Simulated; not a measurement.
# AgF: crystal structure

AgF (space group P3̄m1, No. 164), a = 4.010 Å and c = 4.518 Å. Cell and atoms were relaxed with LDA.

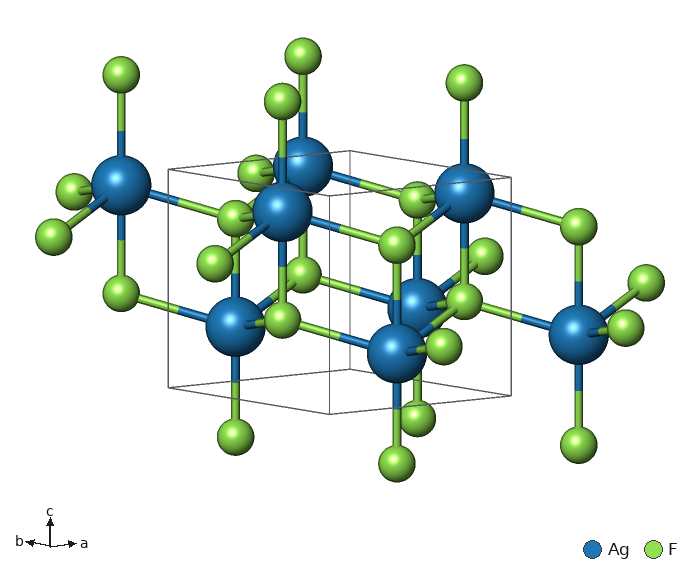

Thin lines mark the conventional cell. Atoms beyond the cell are drawn where they complete the neighbours of those inside.

Each Ag has five F neighbours, two at 2.24–2.28 Å and three at 2.40 Å. Each F is bound to five Ag. The bonds link all atoms into one three-dimensional net.

With 2 formula units in a cell of 62.9 Å³ the density is 6.70 g/cm³. This arrangement was built for the calculation; it isn't taken from a measured crystal.

The run (cell relaxation, LDA, AgF, 4 atoms, k-mesh 12×12×8, cutoff 420 eV) took 23 s on 4 threads of Arm Neoverse N1, shared host.
